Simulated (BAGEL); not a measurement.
**HF/def2-SVP (density fitting with qzvpp-jkfit) run of BCl3F− (SMILES F[B-](Cl)(Cl)Cl)**

Aim: the energy change on altering one bond length of BCl3F− at HF/def2-SVP (density fitting with qzvpp-jkfit), from 2 runs. 

Program for the calculation: BAGEL 1.2.2.

2 further runs of the same task are left out: 1 that didn't finish, 1 set aside as unsound or not needed.

### 1 The structure to begin with

The species is BCl3F− (5 atoms), meant as a singlet with charge -1. SMILES: `F[B-](Cl)(Cl)Cl`. Geometry: relaxed at GFN2-xTB.

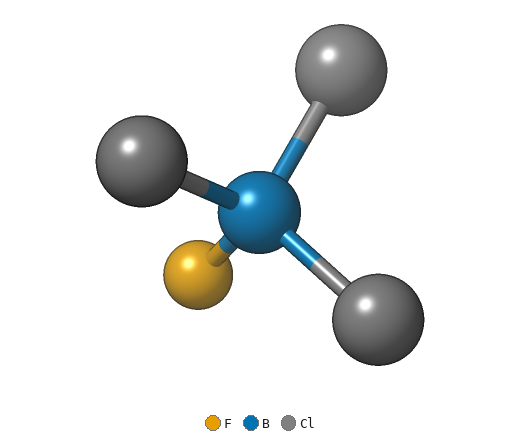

The structure, seen from a chosen angle (fluorine amber, boron blue, chlorine grey).

### 2 A single-point energy at HF/def2-SVP (density fitting with qzvpp-jkfit)

Input file input.json:

```json
{ "bagel" : [

{
  "title" : "molecule",
  "basis" : "svp",
  "df_basis" : "qzvpp-jkfit",
  "angstrom" : true,
  "geometry" : [
    { "atom" : "F", "xyz" : [    0.869080,   -0.917170,    0.738550 ] },
    { "atom" : "B", "xyz" : [    0.058880,   -0.062460,    0.047650 ] },
    { "atom" : "Cl", "xyz" : [   -1.256120,    0.596740,    1.187520 ] },
    { "atom" : "Cl", "xyz" : [   -0.741290,   -0.969790,   -1.360090 ] },
    { "atom" : "Cl", "xyz" : [    1.069450,    1.352680,   -0.613630 ] }
  ]
},
{
  "title" : "hf",
  "charge" : -1
},
{
  "title" : "print",
  "file" : "orbitals.molden",
  "orbitals" : true
}

]}
```

Started as:

```
$ BAGEL_NUM_THREADS=1 BAGEL input.json > input.out
```

What it wrote:

```text
* using 1 threads per process

  ===============================================================
  ===============================================================

  *** Geometry ***

  { "atom" : "F", "xyz" : [      1.642323,     -1.733200,      1.395657 ] },
  { "atom" : "B", "xyz" : [      0.111267,     -0.118032,      0.090045 ] },
  { "atom" : "Cl", "xyz" : [     -2.373723,      1.127675,      2.244088 ] },
  { "atom" : "Cl", "xyz" : [     -1.400835,     -1.832637,     -2.570198 ] },
  { "atom" : "Cl", "xyz" : [      2.020968,      2.556195,     -1.159593 ] },

  Number of auxiliary basis functions:      536

  Since a DF basis is specified, we compute 2- and 3-index integrals:
    o Being stored without compression. Storage requirement is 0.029 GB

  Number of basis functions:       82
  Number of electrons      :       65

    * METHOD: MOLECULE                             0.29

  *** RHF ***

  === Nuclear Repulsion ===
   332.8466766716

      * DIIS with orbital gradients will be used.

  === RHF iteration (svp) ===
      0      -1502.21058945          0.01342251           0.13
      1      -1502.30227584          0.00838655           0.11
      2      -1502.33678261          0.00088692           0.11
      3      -1502.33761027          0.00018334           0.12
      4      -1502.33765395          0.00003901           0.10
      5      -1502.33765574          0.00001030           0.10
      6      -1502.33765581          0.00000404           0.10
      7      -1502.33765583          0.00000053           0.11
      8      -1502.33765583          0.00000016           0.11
      9      -1502.33765583          0.00000004           0.11
     10      -1502.33765583          0.00000001           0.10
     11      -1502.33765583          0.00000000           0.11
    * SCF iteration converged.

    * Permanent dipole moment:
           (    0.075234,    -0.073173,     0.073317) a.u.

    * METHOD: HF                                   1.50

    * METHOD: PRINT                                0.01

  ===============================================================
```

It took 2.2 s on 1 thread of Intel Xeon Platinum 8488C (Sapphire Rapids), shared host; peak memory 0.13 GiB.

### 3 The distorted shape

Input file hf.json:

```json
{ "bagel": [

{
  "title": "molecule",
  "basis": "svp",
  "df_basis": "qzvpp-jkfit",
  "angstrom": "true",
  "geometry": [
    { "atom": "F", "xyz": [    1.921094,   -1.444537,   -0.173358 ] },
    { "atom": "B", "xyz": [    1.110894,   -0.589827,   -0.864258 ] },
    { "atom": "Cl", "xyz": [   -1.256120,    0.596740,    1.187520 ] },
    { "atom": "Cl", "xyz": [    0.310724,   -1.497157,   -2.271998 ] },
    { "atom": "Cl", "xyz": [    2.121464,    0.825313,   -1.525538 ] }
  ]
},
{
  "title": "hf",
  "charge": -1
},
{
  "title": "print",
  "file": "orbitals.molden",
  "orbitals": "true"
}

]}
```

Started as:

```
$ BAGEL_NUM_THREADS=1 BAGEL hf.json > hf.out
```

What it wrote:

```text
* using 1 threads per process

  ===============================================================
  ===============================================================

  *** Geometry ***

  { "atom" : "F", "xyz" : [      3.630342,     -2.729779,     -0.327599 ] },
  { "atom" : "B", "xyz" : [      2.099285,     -1.114611,     -1.633211 ] },
  { "atom" : "Cl", "xyz" : [     -2.373723,      1.127675,      2.244088 ] },
  { "atom" : "Cl", "xyz" : [      0.587183,     -2.829217,     -4.293454 ] },
  { "atom" : "Cl", "xyz" : [      4.008986,      1.559616,     -2.882849 ] },

  Number of auxiliary basis functions:      536

  Since a DF basis is specified, we compute 2- and 3-index integrals:
    o Being stored without compression. Storage requirement is 0.029 GB

  Number of basis functions:       82
  Number of electrons      :       65

    * METHOD: MOLECULE                             0.23

  *** RHF ***

  === Nuclear Repulsion ===
   281.4598330667

      * DIIS with orbital gradients will be used.

  === RHF iteration (svp) ===
      0      -1502.08060777          0.01471621           0.11
      1      -1502.19526981          0.00973904           0.10
      2      -1502.24226174          0.00100928           0.10
      3      -1502.24345860          0.00025996           0.10
      4      -1502.24357458          0.00006421           0.11
      5      -1502.24358109          0.00002483           0.10
      6      -1502.24358205          0.00001009           0.10
      7      -1502.24358225          0.00000202           0.10
      8      -1502.24358226          0.00000068           0.10
      9      -1502.24358226          0.00000031           0.10
     10      -1502.24358226          0.00000008           0.10
     11      -1502.24358226          0.00000002           0.10
     12      -1502.24358226          0.00000001           0.10
    * SCF iteration converged.

    * Permanent dipole moment:
           (   -2.142222,     0.949135,     2.267522) a.u.

    * METHOD: HF                                   1.53

    * METHOD: PRINT                                0.01

  ===============================================================
```

Wall time 2.2 s (1 thread of Intel Xeon Platinum 8488C (Sapphire Rapids), shared host); peak memory 0.14 GiB.

### 4 Outcome

At HF/def2-SVP (density fitting with qzvpp-jkfit):

```
                                                              quantity           value
                                             first shape: total energy  -1502.33766 Eh
                                              first shape: HOMO energy        -6.26 eV
                                              first shape: LUMO energy        12.64 eV
    first shape: HOMO–LUMO gap (to an unbound level, set by the basis)        18.91 eV
                                         distorted shape: total energy  -1502.24358 Eh
                                          distorted shape: HOMO energy        -4.34 eV
                                          distorted shape: LUMO energy         5.36 eV
distorted shape: HOMO–LUMO gap (to an unbound level, set by the basis)         9.70 eV
    energy change with the B2–Cl3 bond stretched from 1.861 to 3.350 Å        2.560 eV
```

In words: With the B2–Cl3 bond stretched from 1.861 to 3.350 Å the energy rises by 2.56 eV (247 kJ/mol). The first shape isn't relaxed at this level, so the change isn't measured from a minimum.
